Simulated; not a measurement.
# Pd/LiH/Pd: point defects in the barrier, part 4 of 6

Aim: how do point defects in the barrier change the conductance of Pd/LiH/Pd? Both electrodes are Pd fcc(001) sqrt2 x sqrt2; the barrier is LiH rock salt(001) sqrt2 x sqrt2 (non-polar). In the first transport cell, after relaxation, the nearest pair of electrode and barrier is Pd–Li at 2.82 Å, along the normal, at the lower face and Pd–Li at 2.82 Å, along the normal, at the upper one. The defect repeats every 4.0 Å in its plane, so the defects form a dense ordered sheet. All share a net of side 4.01 Å, which strains the lower electrode by +1.8 % and the barrier by +0.0 %, against typed lattice constants near PBE's. The first steps treat the bulk electrodes alone.

PBE DFT, plane waves, PAW files (the session's first sound run).

So far, transmission at the Fermi level (a spin, zone mean): step 4 (the open system: T(E), inserted clean, gap between the electrodes 11.59 Å) 0.114; step 5 (conductance, inserted clean, gap between the electrodes 11.59 Å) 0.110. Also channels of the lower lead: step 4 3.02; step 5 2.94.

**6. Relaxation, 31 atoms, inserted Li vacancy in the middle**

This step: PBE DFT, plane waves, PAW files.

System of this step: Pd/LiH/Pd with Li vacancy in the middle. The cell holds 31 atoms: 16 Pd, 8 H and 7 Li. Cell: a = 4.010 Å, b = 4.010 Å, c = 39.128 Å, α = 90.0°, β = 90.0°, γ = 90.0°. Vacuum lies along c.

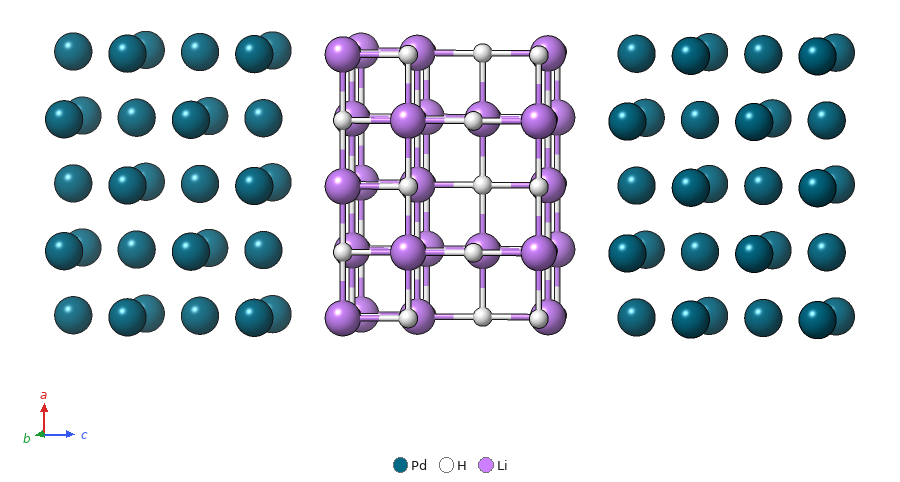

The cell of this step (palladium blue, hydrogen white, lithium purple). 2×1×1 cells are drawn. Some periodic images of atoms are drawn too.

The lattice around the defect needs a relaxation of its own. A short slab in vacuum serves: only the barrier and the layers next to it are taken over, and later cells can add or drop layers in the barrier's middle. The dipole correction removes the field that unlike faces would set up across the vacuum.

File input.yaml:

```yaml
crystal:
  lattice:
    - [4.01, 0.0, 0.0]
    - [0.0, 4.01, 0.0]
    - [0.0, 0.0, 39.128]
  atoms:
    - { symbol: Pd, position: [0.5, 0.0, 0.2044571662] }
    - { symbol: Pd, position: [0.0, 0.5, 0.2044571662] }
    - { symbol: Pd, position: [0.0, 0.0, 0.2541785933] }
    - { symbol: Pd, position: [0.5, 0.5, 0.2541785933] }
    - { symbol: Pd, position: [0.5, 0.0, 0.3039000204] }
    - { symbol: Pd, position: [0.0, 0.5, 0.3039000204] }
    - { symbol: Pd, position: [0.0, 0.0, 0.3536214476] }
    - { symbol: Pd, position: [0.5, 0.5, 0.3536214476] }
    - { symbol: H, position: [0.5, 0.0, 0.4231368841] }
    - { symbol: H, position: [0.0, 0.5, 0.4231368841] }
    - { symbol: Li, position: [0.0, 0.0, 0.4231368841] }
    - { symbol: Li, position: [0.5, 0.5, 0.4231368841] }
    - { symbol: H, position: [0.0, 0.0, 0.4743789614] }
    - { symbol: H, position: [0.5, 0.5, 0.4743789614] }
    - { symbol: Li, position: [0.5, 0.0, 0.4743789614] }
    - { symbol: Li, position: [0.0, 0.5, 0.4743789614] }
    - { symbol: H, position: [0.5, 0.0, 0.5256210386] }
    - { symbol: H, position: [0.0, 0.5, 0.5256210386] }
    - { symbol: Li, position: [0.5, 0.5, 0.5256210386] }
    - { symbol: H, position: [0.0, 0.0, 0.5768631159] }
    - { symbol: H, position: [0.5, 0.5, 0.5768631159] }
    - { symbol: Li, position: [0.5, 0.0, 0.5768631159] }
    - { symbol: Li, position: [0.0, 0.5, 0.5768631159] }
    - { symbol: Pd, position: [0.5, 0.0, 0.6463785524] }
    - { symbol: Pd, position: [0.0, 0.5, 0.6463785524] }
    - { symbol: Pd, position: [0.0, 0.0, 0.6960999796] }
    - { symbol: Pd, position: [0.5, 0.5, 0.6960999796] }
    - { symbol: Pd, position: [0.5, 0.0, 0.7458214067] }
    - { symbol: Pd, position: [0.0, 0.5, 0.7458214067] }
    - { symbol: Pd, position: [0.0, 0.0, 0.7955428338] }
    - { symbol: Pd, position: [0.5, 0.5, 0.7955428338] }
kpoints:
  mp_grid: { grid: [6, 6, 1] }
scf:
  occupations: { method: fermi_dirac, width: 0.1 }
  max_iter: 150
hamiltonian:
  xc: pbe
efield:
  axis: 3
  dipole_correction: true
relax:
  f_tol: 0.04
  max_steps: 60
output:
  forces: true
```

Run with:

```
> dft run input.yaml --threads 8 --pin off --max-ram 40960MiB --backend cuda --events-out ev --progress --plain --runs-dir out --max-vram 78GiB
```

Numbers of over 12 decimals in the logs are rounded to 6 here.

What it wrote:

```text
[...]
Crystal: 31 atoms, lattice volume = 629.182 Å³
Basis set: ecut = 420 eV, 12291 PW (Γ), exchange–correlation on 54×54×540 points (8 copies of the dense FFT grid, shifted against one another)
Bands: 191, of which v1, the nominal top of the filled ones, is band 159 counted from 1 (158 counted from 0)
Symmetry: 8 space group operations
[...]
k-points: 10 of 36
[...]
SCF iter   1: F=—  HF=-113123.059618 eV  |F-HF|=—  |Δ(HF+E_count)|=         —  Δρ=1.12e-2  dr2=7.44e0  ethr=1.77e-3  p=0.002 e·Å  D=5.39e-4 V/Å  ΔV_dip=-0.02 eV  dr2_dipole=1.93e0  V_vac-E_F(+/−)=4.75/4.77 eV  ⟨swp⟩=6.1  Hψ=7412  notcnv=0  defer=52
[...]
SCF iter   2: F=—  HF=-113122.941524 eV  |F-HF|=—  |Δ(HF+E_count)|=   1.18e-1  Δρ=6.61e-3  dr2=7.98e-1  ethr=1.77e-3  p=-0.000 e·Å  D=-6.81e-5 V/Å  ΔV_dip=0.00 eV  dr2_dipole=2.38e-3  V_vac-E_F(+/−)=5.17/5.16 eV  ⟨swp⟩=2.0  Hψ=2250  notcnv=0  defer=143
[...]
SCF iter   8: F=-113122.905201 eV  HF=-113122.905225 eV  |F-HF|=2.45e-5  |Δ(HF+E_count)|=   2.30e-6  Δρ=4.27e-5  dr2=2.91e-5  ethr=1.26e-8  p=-0.000 e·Å  D=-1.30e-4 V/Å  ΔV_dip=0.01 eV  dr2_dipole=3.35e-8  V_vac-E_F(+/−)=5.09/5.08 eV  ⟨swp⟩=3.0  Hψ=6665  notcnv=0
SCF 1 converged in 8 iterations: F = -113122.905201 eV  dr2 = 2.91e-5
[...]
relax step   1: F+E_penalty+E_count = -113122.90520057 eV  Δ(F+E_penalty+E_count) = +0.000e0 eV  max|allowed force component| = 5.042e-1 eV/Å  Δτ_max = 0.0000 Å  (8 SCF iters, dr2 threshold 4.00e-5 eV, accepted)
[...]
SCF 2 converged in 8 iterations: F = -113123.180212 eV  dr2 = 7.78e-6
[...]
relax step   3: F+E_penalty+E_count = -113123.30100179 eV  Δ(F+E_penalty+E_count) = -1.208e-1 eV  max|allowed force component| = 4.472e-1 eV/Å  Δτ_max = 0.1952 Å  (7 SCF iters, dr2 threshold 1.38e-5 eV, accepted)
[...]
SCF 5 converged in 6 iterations: F = -113123.540980 eV  dr2 = 7.66e-5
[...]
relax step   6: F+E_penalty+E_count = -113123.70323253 eV  Δ(F+E_penalty+E_count) = -1.623e-1 eV  max|allowed force component| = 7.415e-1 eV/Å  Δτ_max = 0.1952 Å  (6 SCF iters, dr2 threshold 1.00e-4 eV, accepted)
[...]
relax step   9: F+E_penalty+E_count = -113124.28111923 eV  Δ(F+E_penalty+E_count) = -1.743e-1 eV  max|allowed force component| = 6.738e-1 eV/Å  Δτ_max = 0.1950 Å  (6 SCF iters, dr2 threshold 1.00e-4 eV, accepted)
[...]
SCF 11 converged in 6 iterations: F = -113124.498072 eV  dr2 = 3.59e-5
[...]
relax step  12: F+E_penalty+E_count = -113124.55054227 eV  Δ(F+E_penalty+E_count) = -5.247e-2 eV  max|allowed force component| = 9.450e-2 eV/Å  Δτ_max = 0.2000 Å  (8 SCF iters, dr2 threshold 2.10e-5 eV, accepted)
[...]
SCF 14 converged in 9 iterations: F = -113124.558240 eV  dr2 = 7.50e-8
[...]
Fermi energy:    5.441063 eV
Dipole field:    D = 0.001585 V/Å  (p = 0.005513 e·Å, saw-weighted, corrected)
Work function:   Φ+ = 5.0233 eV   Φ− = 5.0854 eV
Levels:          The Fermi level and band energies are counted from a zero that moves with the ramp; work functions are not
[...]
--- Forces (eV/Å), atoms counted from 1 ---
  atom   1  Pd     0.00000000     0.00000000     0.00059373
  atom   2  Pd     0.00000000     0.00000000     0.00059373
  atom   3  Pd     0.00000000     0.00000000     0.00036821
  atom   4  Pd     0.00000000     0.00000000     0.00050443
  atom   5  Pd    -0.00000000     0.00000000     0.00027652
  atom   6  Pd    -0.00000000     0.00000000     0.00027652
  atom   7  Pd    -0.00000000     0.00000000    -0.00000862
  atom   8  Pd     0.00000000     0.00000000    -0.00110261
  atom   9  H      0.00000000     0.00000000     0.00239885
  atom  10  H      0.00000000     0.00000000     0.00239885
  atom  11  Li     0.00000000     0.00000000     0.00001649
  atom  12  Li     0.00000000     0.00000000     0.00118039
  atom  13  H      0.00000000     0.00000000     0.00210173
  atom  14  H     -0.00000000     0.00000000    -0.00038457
  atom  15  Li     0.00000000     0.00000000    -0.00108747
  atom  16  Li    -0.00000000     0.00000000    -0.00108747
  atom  17  H     -0.00000000     0.00000000     0.00506639
  atom  18  H      0.00000000     0.00000000     0.00506639
  atom  19  Li    -0.00000000     0.00000000     0.01003560
  atom  20  H      0.00000000     0.00000000     0.00374652
  atom  21  H      0.00000000     0.00000000    -0.00517519
  atom  22  Li     0.00000000     0.00000000    -0.00456718
  atom  23  Li     0.00000000     0.00000000    -0.00456718
  atom  24  Pd    -0.00000000     0.00000000    -0.00244859
  atom  25  Pd     0.00000000     0.00000000    -0.00244859
  atom  26  Pd    -0.00000000     0.00000000    -0.00907250
  atom  27  Pd    -0.00000000     0.00000000     0.00499464
  atom  28  Pd     0.00000000     0.00000000    -0.00200968
  atom  29  Pd     0.00000000     0.00000000    -0.00200968
  atom  30  Pd     0.00000000     0.00000000    -0.00233513
  atom  31  Pd    -0.00000000     0.00000000    -0.00129635
  max |Σ_I F_I| component: 1.82e-5 eV/Å
--- Relaxed structure (14 steps of the walk, 14 accepted, 0 SCFs on fresh bases) ---
  F+E_penalty+E_count = -113124.55823955 eV   max|allowed force component| = 1.004e-2 eV/Å
  atoms:
    - { symbol: Pd, position: [0.5, 0.0, 0.210506] }
    - { symbol: Pd, position: [0, 0.5, 0.210506] }
    - { symbol: Pd, position: [0, 0.0, 0.258837] }
    - { symbol: Pd, position: [0.5, 0.5, 0.258836] }
    - { symbol: Pd, position: [0.5, 0.0, 0.307432] }
    - { symbol: Pd, position: [0, 0.5, 0.307432] }
    - { symbol: Pd, position: [0, 0.0, 0.355835] }
    - { symbol: Pd, position: [0.5, 0.5, 0.356313] }
    - { symbol: H, position: [0.5, 0.0, 0.420142] }
    - { symbol: H, position: [0, 0.5, 0.420142] }
    - { symbol: Li, position: [0, 0.0, 0.423865] }
    - { symbol: Li, position: [0.5, 0.5, 0.425754] }
    - { symbol: H, position: [0, 0.0, 0.469596] }
    - { symbol: H, position: [0.5, 0.5, 0.475003] }
    - { symbol: Li, position: [0.5, 0.0, 0.477320] }
    - { symbol: Li, position: [0, 0.5, 0.477320] }
    - { symbol: H, position: [0.5, 0.0, 0.526575] }
    - { symbol: H, position: [0, 0.5, 0.526575] }
    - { symbol: Li, position: [0.5, 0.5, 0.523948] }
    - { symbol: H, position: [0, 0.0, 0.633465] }
    - { symbol: H, position: [0.5, 0.5, 0.577226] }
    - { symbol: Li, position: [0.5, 0.0, 0.571107] }
    - { symbol: Li, position: [0, 0.5, 0.571107] }
    - { symbol: Pd, position: [0.5, 0.0, 0.636554] }
    - { symbol: Pd, position: [0, 0.5, 0.636554] }
    - { symbol: Pd, position: [0, 0.0, 0.686869] }
    - { symbol: Pd, position: [0.5, 0.5, 0.687669] }
    - { symbol: Pd, position: [0.5, 0.0, 0.736309] }
    - { symbol: Pd, position: [0, 0.5, 0.736309] }
    - { symbol: Pd, position: [0, 0.0, 0.784830] }
    - { symbol: Pd, position: [0.5, 0.5, 0.784443] }
```

Wall time 11 s (1 × NVIDIA GB200 with 8 threads of Arm Neoverse V2, shared host); peak memory 1.2 GiB.

The steps of the relaxation:

| step | energy less that of the first step (eV) | largest force component (eV/Å) |
| --- | --- | --- |
| 1 | 0.0000 | 0.5042 |
| 2 | -0.2750 | 0.4691 |
| 3 | -0.3958 | 0.4472 |
| 4 | -0.5075 | 0.4859 |
| 5 | -0.6358 | 0.5876 |
| 6 | -0.7980 | 0.7415 |
| 7 | -0.9946 | 0.8534 |
| 8 | -1.2016 | 0.8302 |
| 9 | -1.3759 | 0.6738 |
| 10 | -1.5039 | 0.4691 |
| 11 | -1.5929 | 0.2608 |
| 12 | -1.6453 | 0.0945 |
| 13 | -1.6521 | 0.0481 |
| 14 | -1.6530 | 0.0100 |

Forces are held to the 8 operations that the run works with; a distortion that breaks them can't arise in this run.

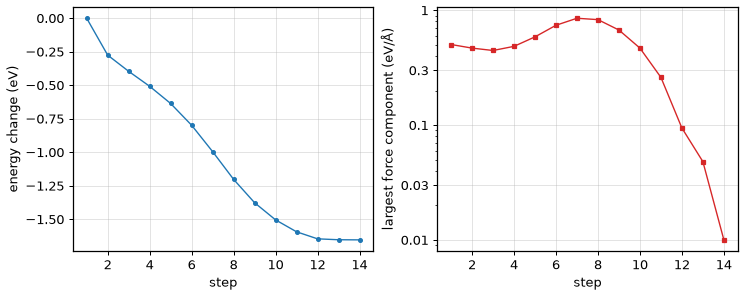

Energy and largest force along the relaxation.

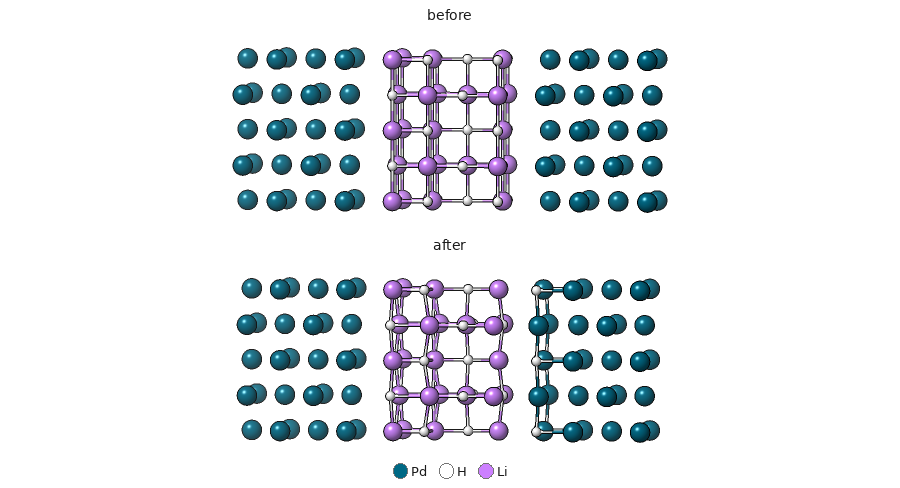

Before and after, at one scale.

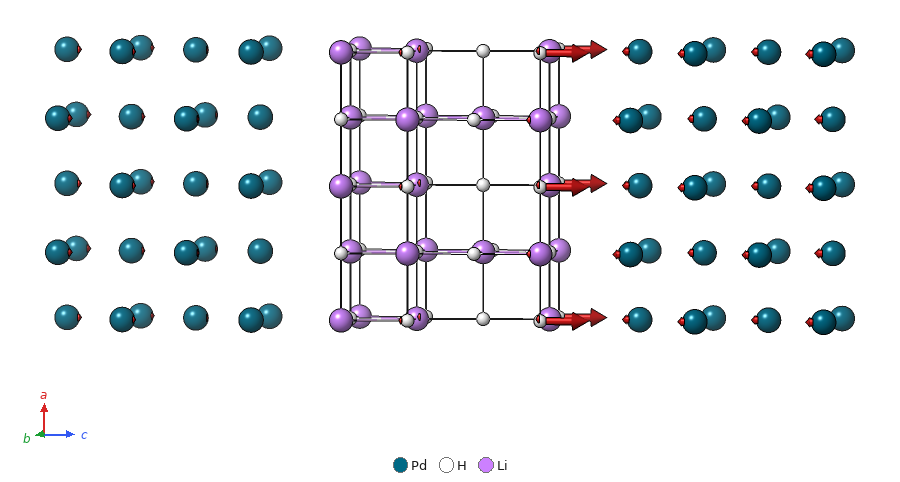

Displacements in the relaxation, scaled; the longest in the cell stands for 2.21 Å. 2×1×1 cells are drawn. Some periodic images of atoms are drawn too.

The atoms that moved most (Å):

| atom | dx | dy | dz | length |
| --- | --- | --- | --- | --- |
| H20 | 0.000 | 0.000 | 2.215 | 2.215 |
| Pd31 | 0.000 | 0.000 | -0.434 | 0.434 |
| Pd30 | 0.000 | 0.000 | -0.419 | 0.419 |
| Pd24 | 0.000 | 0.000 | -0.384 | 0.384 |
| Pd25 | 0.000 | 0.000 | -0.384 | 0.384 |
| Pd28 | 0.000 | 0.000 | -0.372 | 0.372 |
| Pd29 | 0.000 | 0.000 | -0.372 | 0.372 |
| Pd26 | 0.000 | 0.000 | -0.361 | 0.361 |

This step gave:

```
free energy               : -113124.5582 eV
Fermi energy              : 5.441 eV
work function, upper face : 5.023 eV
work function, lower face : 5.085 eV
dipole moment             : 0.005513 e·Å
dipole field              : 0.001585 V/Å
```

The largest force component on a free atom ends at 0.010 eV/Å. The work functions of the outer faces are 5.09 and 5.02 eV.

(Part 4 of 6 ends here.)

[Logs are printed without paths, hosts, clocks, repeated set-up lines and the standing remarks that a program may print on its own settings, such as how far it seeks lower states.]

[Hosts, paths, dates, database ids (printed as entryN), source tags and the programs' standing remarks are cut or masked in the printed files.]
